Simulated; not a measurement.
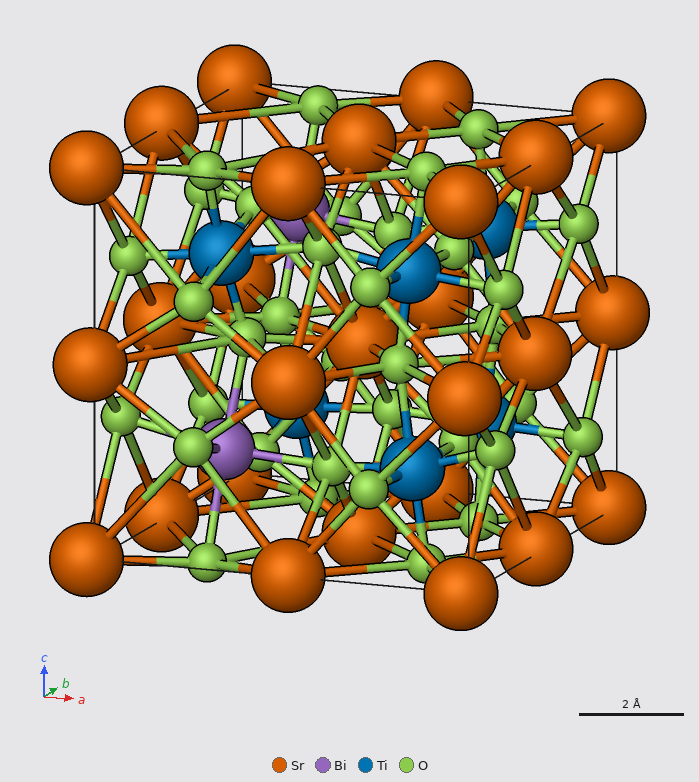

Figure 1. The structure as given in the input (ball-and-stick view of the cell of the calculation, seen slightly off an axis).

Sr8Bi2Ti6O24: single-point calculation (part 1 of 2)

Sr8Bi2Ti6O24 (defect cell, 40 atoms in the cell), computed with DFT, HSE06, PAW, plane waves (unnamed code).

Input:
```yaml
crystal:
  lattice:
    - [7.782821, 0.000000, 0.000000]
    - [0.000000, 7.782821, 0.000000]
    - [0.000000, 0.000000, 7.782821]
  atoms:
    - { symbol: Sr, position: [0.979745, 0.997281, 0.997980] }
    - { symbol: Sr, position: [0.991935, 0.991108, 0.497787] }
    - { symbol: Sr, position: [0.978498, 0.507650, 0.999860] }
    - { symbol: Sr, position: [0.984281, 0.485256, 0.504025] }
    - { symbol: Sr, position: [0.511790, 0.014169, 0.000027] }
    - { symbol: Sr, position: [0.520270, 0.994862, 0.497636] }
    - { symbol: Sr, position: [0.506025, 0.507920, 0.000197] }
    - { symbol: Sr, position: [0.519271, 0.499916, 0.489866] }
    - { symbol: Bi, position: [0.247739, 0.249702, 0.248178] }
    - { symbol: Bi, position: [0.250308, 0.748326, 0.746896] }
    - { symbol: Ti, position: [0.240715, 0.248434, 0.748033] }
    - { symbol: Ti, position: [0.242936, 0.750684, 0.247213] }
    - { symbol: Ti, position: [0.752387, 0.244967, 0.243038] }
    - { symbol: Ti, position: [0.740909, 0.249053, 0.745361] }
    - { symbol: Ti, position: [0.746000, 0.745533, 0.249236] }
    - { symbol: Ti, position: [0.749089, 0.748667, 0.748826] }
    - { symbol: O, position: [0.231542, 0.174454, 0.973957] }
    - { symbol: O, position: [0.282096, 0.313255, 0.522264] }
    - { symbol: O, position: [0.275826, 0.813100, 0.003913] }
    - { symbol: O, position: [0.225946, 0.681677, 0.490024] }
    - { symbol: O, position: [0.785531, 0.254826, 0.001559] }
    - { symbol: O, position: [0.715365, 0.246170, 0.506302] }
    - { symbol: O, position: [0.731474, 0.744440, 0.997663] }
    - { symbol: O, position: [0.770317, 0.757691, 0.500141] }
    - { symbol: O, position: [0.976809, 0.236970, 0.310786] }
    - { symbol: O, position: [0.998197, 0.238262, 0.721961] }
    - { symbol: O, position: [0.998376, 0.773661, 0.228741] }
    - { symbol: O, position: [0.989517, 0.768058, 0.773450] }
    - { symbol: O, position: [0.520757, 0.285158, 0.219878] }
    - { symbol: O, position: [0.505248, 0.260999, 0.785238] }
    - { symbol: O, position: [0.505847, 0.732266, 0.266278] }
    - { symbol: O, position: [0.510760, 0.730493, 0.719797] }
    - { symbol: O, position: [0.272814, 0.976541, 0.314709] }
    - { symbol: O, position: [0.263343, 0.004484, 0.679537] }
    - { symbol: O, position: [0.235071, 0.522773, 0.179288] }
    - { symbol: O, position: [0.234528, 0.491650, 0.815591] }
    - { symbol: O, position: [0.732129, 0.001094, 0.241805] }
    - { symbol: O, position: [0.737358, 0.998897, 0.757968] }
    - { symbol: O, position: [0.773488, 0.505108, 0.256541] }
    - { symbol: O, position: [0.762846, 0.501333, 0.745228] }
  symmetry: { detect: false }
kpoints:
  mp_grid: { grid: [1, 1, 1], shift: [0.25, 0.25, 0.25] }
hamiltonian:
  xc: hse06
scf:
  occupations: { method: fermi_dirac, width: 0.01 }
output:
  forces: true
  eigenvalues: true
  populations: true
  eigenstates: { kpoints: [[0.25, 0.25, 0.25]], e_range: [-6.0, 6.0], localisation: true }
  write_density: true
  write_potential: true
  elf: true
  volumetric_format: npy
```

Command:
```bash
dft run in.yaml --threads 8 --pin off --max-ram 13300MiB --runs-dir r --events-out ev --progress --plain
```

Log:
```
Pseudopotentials: kind: paw
Functional definition: HSE06
  parameter a = 0.25
  parameter omega = 0.11/bohr
  exchange = pbe_x - a*pbe_x_sr(omega) + a*exact_x_sr(omega)
  correlation = pbe_c
Crystal: 40 atoms, lattice volume = 471.423 Å³
Basis set: ecut = 420 eV, 9171 PW (Γ), exchange–correlation on 108×108×108 points (8 copies of the dense FFT grid, shifted against one another)
Bands: 203, of which v1, the nominal top of the filled ones, is band 163 counted from 1 (162 counted from 0)
Symmetry: 1 space group operations
k-points: 1
Non-local potential: Sr, projectors of the file, l = 0: 3, l = 1: 2, l = 2: 2
Non-local potential: Bi, projectors of the file, l = 0: 2, l = 1: 2, l = 2: 2, l = 3: 2
Non-local potential: Ti, projectors of the file, l = 0: 3, l = 1: 2, l = 2: 3, l = 3: 1
Non-local potential: O, projectors of the file, l = 0: 2, l = 1: 2, l = 2: 1
PAW form: soft (Blöchl's): semilocal exchange-correlation on the pseudo side does not see the compensation charge
PAW frozen core: Sr, regenerated for the run's functional, and the local potential with it (the file was generated under x = pbe(κ = 0.804, μ = 0.2195149727645171), c = pbe(β = 0.06672455060314922))
PAW frozen core: Bi, regenerated for the run's functional, and the local potential with it (the file was generated under x = pbe(κ = 0.804, μ = 0.2195149727645171), c = pbe(β = 0.06672455060314922))
PAW frozen core: Ti, regenerated for the run's functional, and the local potential with it (the file was generated under x = pbe(κ = 0.804, μ = 0.2195149727645171), c = pbe(β = 0.06672455060314922))
PAW frozen core: O, regenerated for the run's functional, and the local potential with it (the file was generated under x = pbe(κ = 0.804, μ = 0.2195149727645171), c = pbe(β = 0.06672455060314922))
PAW one-centre angular grid: Sr, 110 points (default); XC on 64 Gauss nodes
PAW one-centre angular grid: Bi, 590 points (default); XC on 64 Gauss nodes
PAW one-centre angular grid: Ti, 590 points (default); XC on 64 Gauss nodes
PAW one-centre angular grid: O, 110 points (default); XC on 96 Gauss nodes
Initial density: superposition of atomic densities (neutral atoms: chi_scale 0, normalization atom), corrected by the library's trained network
Initial wavefunctions: pseudopotential atomic-orbital guess
Functional: x = pbe(κ = 0.804, μ = 0.2195149727645171), c = pbe(β = 0.06672455060314922), warm-up for x = pbe(κ = 0.804, μ = 0.2195149727645171) + 0.25 (exact − pbe) at short range (hse, ω = 0.20786987370883472 Å⁻¹), c = pbe(β = 0.06672455060314922); HSE06 as pw.x's `hse` composes it (authors' and Libxc's form: `xc: wpbeh`)
SCF iter   1: F=—  HF=-81811.365066 eV  |F-HF|=—  |Δ(HF+E_count)|=         —  Δρ=5.01e-3  dr2=2.14e-1  ethr=1.77e-3  ⟨swp⟩=20.0  Hψ=1018  notcnv=2
preconditioner: auto → none  [insulator: Δε(μ)=1.048 eV  Ē_g=13.977 eV  σ=0.010 eV  W_gap=1.00  n_scr=146 (ndim 8)  ℏωp=27.7 eV  f_vac=0.000  D(μ)=0.00/eV (n_scr^D=0)]
iter 2 solved again at ethr=6.15e-6 eV; its pass at ethr=6.56e-5 eV (dr2=2.01e-2 eV) is discarded
SCF iter   2: F=—  HF=-81811.331236 eV  |F-HF|=—  |Δ(HF+E_count)|=   3.38e-2  Δρ=2.18e-3  dr2=2.01e-2  ethr=6.15e-6  ⟨swp⟩=5.0  Hψ=999  notcnv=0  defer=1
SCF iter   3: F=—  HF=-81811.328437 eV  |F-HF|=—  |Δ(HF+E_count)|=   2.80e-3  Δρ=6.77e-4  dr2=1.54e-3  ethr=6.15e-6  ⟨swp⟩=7.0  Hψ=503  notcnv=0  defer=3
SCF iter   4: F=—  HF=-81811.328465 eV  |F-HF|=—  |Δ(HF+E_count)|=   2.86e-5  Δρ=1.70e-4  dr2=1.46e-4  ethr=4.72e-7  ⟨swp⟩=8.0  Hψ=551  notcnv=0  defer=2
SCF iter   5: F=-81811.328451 eV  HF=-81811.328456 eV  |F-HF|=4.79e-6  |Δ(HF+E_count)|=   9.15e-6  Δρ=5.44e-5  dr2=9.89e-6  ethr=4.48e-8  ⟨swp⟩=5.0  Hψ=450  notcnv=0  defer=1
SCF 1 stopped early in 5 iterations: F = -81811.328451 eV  dr2 = 9.89e-6
  greatest PAW one-centre occupation: 0.999 electrons in one spin orbital (limit 2), on the Ti atom at site 15 (counted from 0), in its partial waves of l = 0
Initial density: handed on by an earlier stage of this run
Initial wavefunctions: those handed on with the density
Functional: x = pbe(κ = 0.804, μ = 0.2195149727645171) + 0.25 (exact − pbe) at short range (hse, ω = 0.20786987370883472 Å⁻¹), c = pbe(β = 0.06672455060314922); HSE06 as pw.x's `hse` composes it (authors' and Libxc's form: `xc: wpbeh`)
Exchange kernel: α = 0.2500, screened, ω = 0.2079 Å⁻¹, Wigner–Seitz truncation, v(0) = 760.8953 eV·Å³, q-mesh 1×1×1, nearest image of the exchange supercell L = 7.78 Å, pair-density grid 40×40×40, without the augmentation charges, whose exchange is taken in its separable form (sized by the pseudopotential files, 54×54×54 at the most)
Frozen-core exchange: fock
SCF iter   1: F=—  HF=-81834.232366 eV  |F-HF|=—  |Δ(HF+E_count)|=         —  Δρ=2.35e-2  dr2=3.97e0  ethr=3.03e-8  ⟨swp⟩=15.0  Hψ=1414  notcnv=0
preconditioner: auto → none  [insulator: Δε(μ)=1.678 eV  Ē_g=16.761 eV  σ=0.010 eV  W_gap=1.00  n_scr=146 (ndim 8)  ℏωp=27.7 eV  f_vac=0.000  D(μ)=0.00/eV (n_scr^D=0)]
SCF iter   2: F=—  HF=-81833.981120 eV  |F-HF|=—  |Δ(HF+E_count)|=   2.51e-1  Δρ=2.54e-2  dr2=3.88e0  ethr=3.03e-8  ⟨swp⟩=10.0  Hψ=1306  notcnv=0
SCF iter   3: F=—  HF=-81833.236380 eV  |F-HF|=—  |Δ(HF+E_count)|=   7.45e-1  Δρ=4.49e-3  dr2=1.13e-1  ethr=3.03e-8  ⟨swp⟩=9.0  Hψ=1161  notcnv=0
SCF iter   4: F=—  HF=-81833.419687 eV  |F-HF|=—  |Δ(HF+E_count)|=   1.83e-1  Δρ=3.37e-3  dr2=6.42e-2  ethr=3.03e-8  ⟨swp⟩=6.0  Hψ=990  notcnv=0
SCF iter   5: F=—  HF=-81833.403524 eV  |F-HF|=—  |Δ(HF+E_count)|=   1.62e-2  Δρ=9.36e-4  dr2=2.69e-3  ethr=3.03e-8  ⟨swp⟩=5.0  Hψ=875  notcnv=0
SCF iter   6: F=—  HF=-81833.407245 eV  |F-HF|=—  |Δ(HF+E_count)|=   3.72e-3  Δρ=8.05e-4  dr2=3.70e-3  ethr=3.03e-8  ⟨swp⟩=5.0  Hψ=783  notcnv=0
SCF iter   7: F=—  HF=-81833.406470 eV  |F-HF|=—  |Δ(HF+E_count)|=   7.75e-4  Δρ=1.91e-4  dr2=2.88e-4  ethr=3.03e-8  ⟨swp⟩=5.0  Hψ=701  notcnv=0
SCF iter   8: F=-81833.406447 eV  HF=-81833.406418 eV  |F-HF|=2.87e-5  |Δ(HF+E_count)|=   5.16e-5  Δρ=6.36e-5  dr2=3.91e-5  ethr=3.03e-8  ⟨swp⟩=4.0  Hψ=444  notcnv=0
SCF 2 stopped early in 8 iterations: F = -81833.406447 eV  dr2 = 3.91e-5
  Residual-converged pass: ⟨swp⟩=4.0  Hψ=635  notcnv=0  max |occ|·‖R‖ = 5.0e-6 eV (tolerance 6.7e-6 eV)  dr2=3.93e-5  dr2_onsite=1.55e-6  max |Δocc| = 0.0e0
  greatest PAW one-centre occupation: 1.000 electrons in one spin orbital (limit 2), on the Ti atom at site 15 (counted from 0), in its partial waves of l = 0
hybrid outer 1: dexx = +2.166e-1 eV, tail = 3.59e-4 eV
SCF iter   1: F=—  HF=-81833.402063 eV  |F-HF|=—  |Δ(HF+E_count)|=         —  Δρ=1.17e-4  dr2=6.33e-5  ethr=5.51e-7  ⟨swp⟩=6.0  Hψ=498  notcnv=0
preconditioner: auto → none  [insulator: Δε(μ)=1.557 eV  Ē_g=16.297 eV  σ=0.010 eV  W_gap=1.00  n_scr=146 (ndim 8)  ℏωp=27.7 eV  f_vac=0.000  D(μ)=0.00/eV (n_scr^D=0)]
SCF iter   2: F=—  HF=-81833.402053 eV  |F-HF|=—  |Δ(HF+E_count)|=   9.93e-6  Δρ=3.52e-5  dr2=5.08e-6  ethr=1.63e-8  ⟨swp⟩=4.0  Hψ=449  notcnv=0
SCF iter   3: F=—  HF=-81833.402060 eV  |F-HF|=—  |Δ(HF+E_count)|=   7.20e-6  Δρ=2.62e-5  dr2=2.85e-6  ethr=1.09e-9  ⟨swp⟩=5.0  Hψ=559  notcnv=0
SCF iter   4: F=—  HF=-81833.402060 eV  |F-HF|=—  |Δ(HF+E_count)|=   4.88e-7  Δρ=7.24e-6  dr2=2.69e-7  ethr=7.83e-10  ⟨swp⟩=4.0  Hψ=397  notcnv=0
SCF iter   5: F=—  HF=-81833.402060 eV  |F-HF|=—  |Δ(HF+E_count)|=   3.61e-7  Δρ=6.70e-6  dr2=2.28e-7  ethr=6.53e-11  ⟨swp⟩=6.0  Hψ=572  notcnv=0
SCF iter   6: F=—  HF=-81833.402060 eV  |F-HF|=—  |Δ(HF+E_count)|=   4.21e-8  Δρ=2.16e-6  dr2=4.05e-8  ethr=6.53e-11  ⟨swp⟩=4.0  Hψ=443  notcnv=0
SCF iter   7: F=-81833.402060 eV  HF=-81833.402060 eV  |F-HF|=1.11e-9  |Δ(HF+E_count)|=   6.93e-9  Δρ=6.89e-7  dr2=5.04e-9  ethr=9.69e-12  ⟨swp⟩=4.0  Hψ=411  notcnv=0
SCF 3 converged in 7 iterations: F = -81833.402060 eV  dr2 = 5.04e-9
  Residual-converged pass: ⟨swp⟩=3.0  Hψ=442  notcnv=0  max |occ|·‖R‖ = 1.7e-6 eV (tolerance 2.0e-6 eV)  dr2=5.09e-9  dr2_onsite=1.43e-10  max |Δocc| = 0.0e0
```

Run time: the HSE06 single point behind this (40 atoms in its input) took 54 s of wall time on 8 threads of Intel Xeon Platinum 8488C. The host was shared, so the time is rough. The unnamed code was a development build.
